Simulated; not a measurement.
# Geometry relaxation of Ti3N3Cl (part 2 of 3)

Ti3N3Cl (slab, 7 atoms in the cell); DFT PBE, scalar-relativistic, plane waves, PAW, PAW set soft_1, no spin polarisation; cutoff 420 eV, 9×9×1 k-mesh, Gaussian smearing of 0.1 eV. The structure derives from an entry of the Crystallography Open Database. The input holds or restrains some coordinates.

Geometry of the input (Å; fractional positions):
```
3.0029  0.0000  0.0000
0.0000  3.0029  0.0000
0.0000  0.0000  19.7585
Ti 0.5000  0.5000  0.2024
N  0.0000  0.0000  0.2024
Ti 0.0000  0.0000  0.3072
N  0.5000  0.5000  0.3056
Ti 0.5000  0.5000  0.4077
N  0.0000  0.0000  0.4180
Cl 0.0000  0.0000  0.5060
```

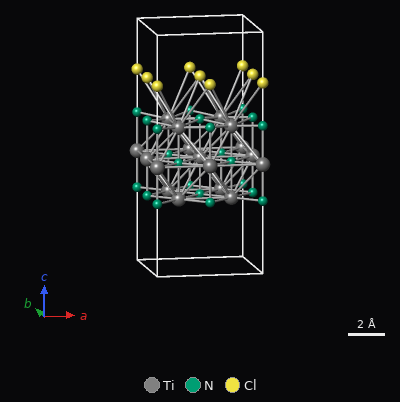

Figure 1. The geometry at step 5 of the log (ball-and-stick view of the 2 × 2 repeat of the cell, with the vacuum cut short, seen slightly off an axis).

### Output, continued
```
SCF iter   1: F=—  HF=-9738.522119 eV  |F-HF|=—  |Δ(HF+E_count)|=         —  Δρ=1.76e-2  dr2=4.35e0  ethr=3.10e-3  p=-0.110 e·Å  D=-1.12e-1 V/Å  ΔV_dip=2.21 eV  dr2_dipole=2.12e0  V_vac-E_F(+/−)=5.01/2.79 eV  ⟨swp⟩=4.3  Hψ=1430  notcnv=0  defer=11
efield: sawtooth ramp at fractional position 0.8342 (handed on by an earlier solve), width 0.0400; the density the first Hamiltonian is built on has a dipole p = -0.110 e·Å; the dipole correction subtracts the counter field D = -1.12e-1 V/Å, which shifts the + side's vacuum level by +2.21 eV against the − side's; the planar-averaged density in the ramp window peaks in size at 8.2e-6 e/Å³
preconditioner: auto → LDOS  [metal: Δε(μ)=0.011 eV  Ē_g=8.304 eV  σ=0.100 eV  W_gap=0.06  n_scr=34 (ndim 8)  ℏωp=16.2 eV  f_vac=0.521  D(μ)=3.21/eV (n_scr^D=10)  β→1.0]
SCF iter   2: F=—  HF=-9739.123625 eV  |F-HF|=—  |Δ(HF+E_count)|=   6.02e-1  Δρ=4.56e-2  dr2=4.31e1  ethr=3.10e-3  p=-0.287 e·Å  D=-2.91e-1 V/Å  ΔV_dip=5.75 eV  dr2_dipole=2.30e1  V_vac-E_F(+/−)=7.80/2.05 eV  ⟨swp⟩=3.3  Hψ=905  notcnv=0  defer=21  recentre
SCF iter   3: F=—  HF=-9738.353577 eV  |F-HF|=—  |Δ(HF+E_count)|=   7.70e-1  Δρ=1.12e-2  dr2=2.21e0  ethr=3.10e-3  p=-0.136 e·Å  D=-1.38e-1 V/Å  ΔV_dip=2.72 eV  dr2_dipole=1.11e0  V_vac-E_F(+/−)=5.49/2.76 eV  ⟨swp⟩=2.7  Hψ=861  notcnv=0  defer=15
SCF iter   4: F=—  HF=-9738.238750 eV  |F-HF|=—  |Δ(HF+E_count)|=   1.15e-1  Δρ=3.95e-3  dr2=3.98e-1  ethr=3.10e-3  p=-0.161 e·Å  D=-1.64e-1 V/Å  ΔV_dip=3.23 eV  dr2_dipole=2.24e-1  V_vac-E_F(+/−)=5.95/2.72 eV  ⟨swp⟩=1.8  Hψ=713  notcnv=0  defer=17
SCF iter   5: F=—  HF=-9738.219782 eV  |F-HF|=—  |Δ(HF+E_count)|=   1.90e-2  Δρ=3.25e-3  dr2=1.99e-1  ethr=6.87e-4  p=-0.172 e·Å  D=-1.75e-1 V/Å  ΔV_dip=3.45 eV  dr2_dipole=1.02e-1  V_vac-E_F(+/−)=6.14/2.69 eV  ⟨swp⟩=1.8  Hψ=678  notcnv=0  defer=22
SCF iter   6: F=—  HF=-9738.211514 eV  |F-HF|=—  |Δ(HF+E_count)|=   8.27e-3  Δρ=1.68e-3  dr2=5.17e-2  ethr=3.43e-4  p=-0.176 e·Å  D=-1.79e-1 V/Å  ΔV_dip=3.53 eV  dr2_dipole=2.62e-2  V_vac-E_F(+/−)=6.18/2.65 eV  ⟨swp⟩=1.3  Hψ=519  notcnv=0  defer=22
SCF iter   7: F=—  HF=-9738.209277 eV  |F-HF|=—  |Δ(HF+E_count)|=   2.24e-3  Δρ=5.18e-4  dr2=5.38e-3  ethr=8.92e-5  p=-0.181 e·Å  D=-1.84e-1 V/Å  ΔV_dip=3.63 eV  dr2_dipole=2.69e-3  V_vac-E_F(+/−)=6.22/2.59 eV  ⟨swp⟩=1.7  Hψ=690  notcnv=0  defer=22
SCF iter   8: F=—  HF=-9738.209107 eV  |F-HF|=—  |Δ(HF+E_count)|=   1.71e-4  Δρ=1.33e-4  dr2=7.80e-5  ethr=9.27e-6  p=-0.179 e·Å  D=-1.81e-1 V/Å  ΔV_dip=3.59 eV  dr2_dipole=2.43e-5  V_vac-E_F(+/−)=6.18/2.59 eV  ⟨swp⟩=1.9  Hψ=628  notcnv=0  defer=20
SCF iter   9: F=—  HF=-9738.209129 eV  |F-HF|=—  |Δ(HF+E_count)|=   2.21e-5  Δρ=8.68e-5  dr2=1.01e-4  ethr=1.34e-7  p=-0.178 e·Å  D=-1.81e-1 V/Å  ΔV_dip=3.58 eV  dr2_dipole=5.46e-5  V_vac-E_F(+/−)=6.17/2.59 eV  ⟨swp⟩=13.9  Hψ=2746  notcnv=0
SCF iter  10: F=-9738.209122 eV  HF=-9738.209122 eV  |F-HF|=7.91e-7  |Δ(HF+E_count)|=   6.49e-6  Δρ=2.10e-5  dr2=9.81e-7  ethr=1.34e-7  p=-0.179 e·Å  D=-1.81e-1 V/Å  ΔV_dip=3.58 eV  dr2_dipole=2.10e-8  V_vac-E_F(+/−)=6.17/2.59 eV  ⟨swp⟩=5.3  Hψ=2233  notcnv=0
SCF 3 converged in 10 iterations: F = -9738.209122 eV  dr2 = 9.81e-7
  greatest PAW one-centre occupation: 0.999 electrons in one spin orbital (limit 2), on the Ti atom at site 4 (counted from 0), in its partial waves of l = 0
relax step   3: F+E_penalty+E_count = -9738.20912155 eV  Δ(F+E_penalty+E_count) = -5.608e-1 eV  max|allowed force component| = 1.863e0 eV/Å  Δτ_max = 0.2000 Å  (10 SCF iters, dr2 threshold 1.00e-4 eV, accepted)
SCF iter   1: F=—  HF=-9738.602941 eV  |F-HF|=—  |Δ(HF+E_count)|=         —  Δρ=1.35e-2  dr2=2.62e0  ethr=3.10e-3  p=-0.179 e·Å  D=-1.81e-1 V/Å  ΔV_dip=3.58 eV  dr2_dipole=1.30e0  V_vac-E_F(+/−)=6.23/2.65 eV  ⟨swp⟩=3.9  Hψ=1213  notcnv=0  defer=23
efield: sawtooth ramp at fractional position 0.8342 (handed on by an earlier solve), width 0.0400; the density the first Hamiltonian is built on has a dipole p = -0.179 e·Å; the dipole correction subtracts the counter field D = -1.81e-1 V/Å, which shifts the + side's vacuum level by +3.58 eV against the − side's; the planar-averaged density in the ramp window peaks in size at 6.1e-6 e/Å³
preconditioner: auto → LDOS  [metal: Δε(μ)=0.032 eV  Ē_g=7.926 eV  σ=0.100 eV  W_gap=0.18  n_scr=34 (ndim 8)  ℏωp=16.2 eV  f_vac=0.511  D(μ)=3.53/eV (n_scr^D=10)  β→1.0]
SCF iter   2: F=—  HF=-9738.573663 eV  |F-HF|=—  |Δ(HF+E_count)|=   2.93e-2  Δρ=1.13e-2  dr2=1.44e0  ethr=3.10e-3  p=-0.248 e·Å  D=-2.52e-1 V/Å  ΔV_dip=4.98 eV  dr2_dipole=6.73e-1  V_vac-E_F(+/−)=7.32/2.34 eV  ⟨swp⟩=2.1  Hψ=801  notcnv=0  defer=18
SCF iter   3: F=—  HF=-9738.512046 eV  |F-HF|=—  |Δ(HF+E_count)|=   6.16e-2  Δρ=1.78e-3  dr2=1.10e-2  ethr=2.47e-3  p=-0.211 e·Å  D=-2.15e-1 V/Å  ΔV_dip=4.24 eV  dr2_dipole=1.50e-3  V_vac-E_F(+/−)=6.71/2.46 eV  ⟨swp⟩=2.1  Hψ=667  notcnv=0  defer=19
SCF iter   4: F=—  HF=-9738.505806 eV  |F-HF|=—  |Δ(HF+E_count)|=   6.24e-3  Δρ=4.83e-4  dr2=6.97e-4  ethr=1.89e-5  p=-0.217 e·Å  D=-2.20e-1 V/Å  ΔV_dip=4.35 eV  dr2_dipole=1.01e-7  V_vac-E_F(+/−)=6.79/2.44 eV  ⟨swp⟩=3.0  Hψ=1079  notcnv=0  defer=18
SCF iter   5: F=—  HF=-9738.505803 eV  |F-HF|=—  |Δ(HF+E_count)|=   2.40e-6  Δρ=1.40e-4  dr2=2.01e-4  ethr=1.20e-6  p=-0.217 e·Å  D=-2.21e-1 V/Å  ΔV_dip=4.36 eV  dr2_dipole=7.48e-5  V_vac-E_F(+/−)=6.78/2.42 eV  ⟨swp⟩=2.1  Hψ=739  notcnv=0  defer=18
SCF iter   6: F=-9738.505801 eV  HF=-9738.505802 eV  |F-HF|=1.22e-6  |Δ(HF+E_count)|=   1.28e-6  Δρ=2.90e-5  dr2=3.23e-6  ethr=1.72e-7  p=-0.217 e·Å  D=-2.21e-1 V/Å  ΔV_dip=4.36 eV  dr2_dipole=4.09e-8  V_vac-E_F(+/−)=6.77/2.41 eV  ⟨swp⟩=11.5  Hψ=2750  notcnv=0
SCF 4 converged in 6 iterations: F = -9738.505801 eV  dr2 = 3.23e-6
relax step   4: F+E_penalty+E_count = -9738.50580090 eV  Δ(F+E_penalty+E_count) = -2.967e-1 eV  max|allowed force component| = 1.213e0 eV/Å  Δτ_max = 0.2000 Å  (6 SCF iters, dr2 threshold 1.00e-4 eV, accepted)
iter 1 solved again at ethr=2.48e-3 eV; its pass at ethr=3.10e-3 eV (dr2=1.44e0 eV) is discarded
SCF iter   1: F=—  HF=-9738.743839 eV  |F-HF|=—  |Δ(HF+E_count)|=         —  Δρ=1.17e-2  dr2=1.47e0  ethr=2.48e-3  p=-0.217 e·Å  D=-2.21e-1 V/Å  ΔV_dip=4.36 eV  dr2_dipole=7.53e-1  V_vac-E_F(+/−)=6.84/2.48 eV  ⟨swp⟩=1.1  Hψ=1762  notcnv=0  defer=15
efield: sawtooth ramp at fractional position 0.8342 (handed on by an earlier solve), width 0.0400; the density the first Hamiltonian is built on has a dipole p = -0.217 e·Å; the dipole correction subtracts the counter field D = -2.21e-1 V/Å, which shifts the + side's vacuum level by +4.36 eV against the − side's; the planar-averaged density in the ramp window peaks in size at 4.9e-6 e/Å³
preconditioner: auto → LDOS  [metal: Δε(μ)=0.044 eV  Ē_g=7.735 eV  σ=0.100 eV  W_gap=0.24  n_scr=34 (ndim 8)  ℏωp=16.2 eV  f_vac=0.502  D(μ)=4.94/eV (n_scr^D=34)  β→1.0]
SCF iter   2: F=—  HF=-9738.704302 eV  |F-HF|=—  |Δ(HF+E_count)|=   3.95e-2  Δρ=5.92e-3  dr2=6.98e-2  ethr=2.48e-3  p=-0.248 e·Å  D=-2.51e-1 V/Å  ΔV_dip=4.97 eV  dr2_dipole=2.32e-3  V_vac-E_F(+/−)=7.25/2.28 eV  ⟨swp⟩=2.0  Hψ=644  notcnv=0  defer=15
SCF iter   3: F=—  HF=-9738.696100 eV  |F-HF|=—  |Δ(HF+E_count)|=   8.20e-3  Δρ=2.37e-3  dr2=1.97e-2  ethr=1.20e-4  p=-0.238 e·Å  D=-2.42e-1 V/Å  ΔV_dip=4.77 eV  dr2_dipole=6.71e-3  V_vac-E_F(+/−)=7.09/2.32 eV  ⟨swp⟩=3.0  Hψ=989  notcnv=0  defer=19
SCF iter   4: F=—  HF=-9738.693830 eV  |F-HF|=—  |Δ(HF+E_count)|=   2.27e-3  Δρ=6.95e-4  dr2=1.78e-3  ethr=3.39e-5  p=-0.241 e·Å  D=-2.45e-1 V/Å  ΔV_dip=4.83 eV  dr2_dipole=4.88e-4  V_vac-E_F(+/−)=7.13/2.30 eV  ⟨swp⟩=2.0  Hψ=674  notcnv=0  defer=19
SCF iter   5: F=—  HF=-9738.693709 eV  |F-HF|=—  |Δ(HF+E_count)|=   1.21e-4  Δρ=1.02e-4  dr2=6.76e-5  ethr=3.07e-6  p=-0.242 e·Å  D=-2.46e-1 V/Å  ΔV_dip=4.85 eV  dr2_dipole=1.21e-5  V_vac-E_F(+/−)=7.15/2.30 eV  ⟨swp⟩=2.1  Hψ=722  notcnv=0  defer=19
SCF iter   6: F=-9738.693715 eV  HF=-9738.693720 eV  |F-HF|=4.74e-6  |Δ(HF+E_count)|=   1.05e-5  Δρ=4.61e-5  dr2=6.53e-6  ethr=1.16e-7  p=-0.242 e·Å  D=-2.46e-1 V/Å  ΔV_dip=4.86 eV  dr2_dipole=7.65e-7  V_vac-E_F(+/−)=7.16/2.30 eV  ⟨swp⟩=12.1  Hψ=2647  notcnv=0
SCF 5 converged in 6 iterations: F = -9738.693715 eV  dr2 = 6.53e-6
relax step   5: F+E_penalty+E_count = -9738.69371504 eV  Δ(F+E_penalty+E_count) = -1.879e-1 eV  max|allowed force component| = 7.966e-1 eV/Å  Δτ_max = 0.2000 Å  (6 SCF iters, dr2 threshold 1.00e-4 eV, accepted)
iter 1 solved again at ethr=2.22e-4 eV; its pass at ethr=3.10e-3 eV (dr2=1.29e-1 eV) is discarded
SCF iter   1: F=—  HF=-9738.869869 eV  |F-HF|=—  |Δ(HF+E_count)|=         —  Δρ=7.63e-3  dr2=1.38e-1  ethr=2.22e-4  p=-0.242 e·Å  D=-2.46e-1 V/Å  ΔV_dip=4.86 eV  dr2_dipole=4.37e-2  V_vac-E_F(+/−)=7.17/2.31 eV  ⟨swp⟩=2.0  Hψ=1747  notcnv=0  defer=18
efield: sawtooth ramp at fractional position 0.8342 (handed on by an earlier solve), width 0.0400; the density the first Hamiltonian is built on has a dipole p = -0.242 e·Å; the dipole correction subtracts the counter field D = -2.46e-1 V/Å, which shifts the + side's vacuum level by +4.86 eV against the − side's; the planar-averaged density in the ramp window peaks in size at 4.6e-6 e/Å³
preconditioner: auto → LDOS  [metal: Δε(μ)=0.026 eV  Ē_g=7.638 eV  σ=0.100 eV  W_gap=0.14  n_scr=34 (ndim 8)  ℏωp=16.2 eV  f_vac=0.492  D(μ)=4.68/eV (n_scr^D=24)  β→1.0]
SCF iter   2: F=—  HF=-9738.869510 eV  |F-HF|=—  |Δ(HF+E_count)|=   3.59e-4  Δρ=9.15e-3  dr2=5.11e-1  ethr=2.22e-4  p=-0.266 e·Å  D=-2.71e-1 V/Å  ΔV_dip=5.35 eV  dr2_dipole=2.23e-1  V_vac-E_F(+/−)=7.57/2.22 eV  ⟨swp⟩=2.7  Hψ=857  notcnv=0  defer=18  recentre
SCF iter   3: F=—  HF=-9738.848092 eV  |F-HF|=—  |Δ(HF+E_count)|=   2.14e-2  Δρ=2.36e-3  dr2=1.80e-2  ethr=2.22e-4  p=-0.253 e·Å  D=-2.57e-1 V/Å  ΔV_dip=5.08 eV  dr2_dipole=7.06e-3  V_vac-E_F(+/−)=7.36/2.29 eV  ⟨swp⟩=2.0  Hψ=951  notcnv=0  defer=19
SCF iter   4: F=—  HF=-9738.845991 eV  |F-HF|=—  |Δ(HF+E_count)|=   2.10e-3  Δρ=3.12e-4  dr2=2.33e-4  ethr=3.10e-5  p=-0.259 e·Å  D=-2.64e-1 V/Å  ΔV_dip=5.21 eV  dr2_dipole=4.05e-5  V_vac-E_F(+/−)=7.48/2.27 eV  ⟨swp⟩=2.1  Hψ=758  notcnv=0  defer=19
SCF iter   5: F=—  HF=-9738.845971 eV  |F-HF|=—  |Δ(HF+E_count)|=   2.02e-5  Δρ=1.49e-4  dr2=5.45e-5  ethr=1.72e-7  p=-0.260 e·Å  D=-2.64e-1 V/Å  ΔV_dip=5.22 eV  dr2_dipole=1.33e-5  V_vac-E_F(+/−)=7.48/2.27 eV  ⟨swp⟩=11.0  Hψ=3080  notcnv=0
SCF iter   6: F=-9738.845965 eV  HF=-9738.845971 eV  |F-HF|=6.70e-6  |Δ(HF+E_count)|=   5.24e-7  Δρ=5.46e-5  dr2=7.18e-6  ethr=9.40e-8  p=-0.260 e·Å  D=-2.64e-1 V/Å  ΔV_dip=5.22 eV  dr2_dipole=1.37e-6  V_vac-E_F(+/−)=7.49/2.27 eV  ⟨swp⟩=6.8  Hψ=1950  notcnv=0
SCF 6 converged in 6 iterations: F = -9738.845965 eV  dr2 = 7.18e-6
relax step   6: F+E_penalty+E_count = -9738.84596461 eV  Δ(F+E_penalty+E_count) = -1.522e-1 eV  max|allowed force component| = 6.554e-1 eV/Å  Δτ_max = 0.2000 Å  (6 SCF iters, dr2 threshold 1.00e-4 eV, accepted)
SCF iter   1: F=—  HF=-9738.945730 eV  |F-HF|=—  |Δ(HF+E_count)|=         —  Δρ=4.79e-3  dr2=6.52e-2  ethr=2.37e-3  p=-0.260 e·Å  D=-2.64e-1 V/Å  ΔV_dip=5.22 eV  dr2_dipole=2.72e-2  V_vac-E_F(+/−)=7.45/2.22 eV  ⟨swp⟩=2.7  Hψ=969  notcnv=0  defer=14
efield: sawtooth ramp at fractional position 0.8342 (handed on by an earlier solve), width 0.0400; the density the first Hamiltonian is built on has a dipole p = -0.260 e·Å; the dipole correction subtracts the counter field D = -2.64e-1 V/Å, which shifts the + side's vacuum level by +5.22 eV against the − side's; the planar-averaged density in the ramp window peaks in size at 4.3e-6 e/Å³
preconditioner: auto → LDOS  [metal: Δε(μ)=0.081 eV  Ē_g=7.592 eV  σ=0.100 eV  W_gap=0.39  n_scr=34 (ndim 8)  ℏωp=16.2 eV  f_vac=0.482  D(μ)=4.48/eV (n_scr^D=24)  β→1.0]
SCF iter   2: F=—  HF=-9738.940952 eV  |F-HF|=—  |Δ(HF+E_count)|=   4.78e-3  Δρ=2.02e-3  dr2=1.32e-2  ethr=1.12e-4  p=-0.264 e·Å  D=-2.68e-1 V/Å  ΔV_dip=5.30 eV  dr2_dipole=2.54e-3  V_vac-E_F(+/−)=7.54/2.24 eV  ⟨swp⟩=2.7  Hψ=905  notcnv=0  defer=16
SCF iter   3: F=—  HF=-9738.940970 eV  |F-HF|=—  |Δ(HF+E_count)|=   1.78e-5  Δρ=2.11e-3  dr2=1.13e-2  ethr=2.27e-5  p=-0.266 e·Å  D=-2.70e-1 V/Å  ΔV_dip=5.34 eV  dr2_dipole=3.65e-4  V_vac-E_F(+/−)=7.59/2.25 eV  ⟨swp⟩=3.0  Hψ=808  notcnv=0  defer=16
SCF iter   4: F=—  HF=-9738.939233 eV  |F-HF|=—  |Δ(HF+E_count)|=   1.74e-3  Δρ=3.10e-4  dr2=2.57e-4  ethr=1.96e-5  p=-0.265 e·Å  D=-2.69e-1 V/Å  ΔV_dip=5.31 eV  dr2_dipole=4.58e-5  V_vac-E_F(+/−)=7.56/2.25 eV  ⟨swp⟩=2.1  Hψ=746  notcnv=0  defer=16
SCF iter   5: F=-9738.939178 eV  HF=-9738.939183 eV  |F-HF|=4.62e-6  |Δ(HF+E_count)|=   4.97e-5  Δρ=7.37e-5  dr2=1.12e-5  ethr=1.72e-7  p=-0.264 e·Å  D=-2.68e-1 V/Å  ΔV_dip=5.30 eV  dr2_dipole=5.14e-8  V_vac-E_F(+/−)=7.56/2.25 eV  ⟨swp⟩=10.3  Hψ=2999  notcnv=0
SCF 7 converged in 5 iterations: F = -9738.939178 eV  dr2 = 1.12e-5
relax step   7: F+E_penalty+E_count = -9738.93917837 eV  Δ(F+E_penalty+E_count) = -9.321e-2 eV  max|allowed force component| = 2.955e-1 eV/Å  Δτ_max = 0.2000 Å  (5 SCF iters, dr2 threshold 1.00e-4 eV, accepted)
```

Time and hardware: a run of the PBE relaxation behind this (7 atoms in its input) took 45 s of wall time on 2 threads of Arm Neoverse V2, with a peak memory of 0.44 GiB. Launch command: `dft run input.yaml --threads 2 --pin off --max-ram 6144MiB --backend cpu --events-out ev --progress --plain --runs-dir out`. The host was shared, so the time is rough. The program was a development build.
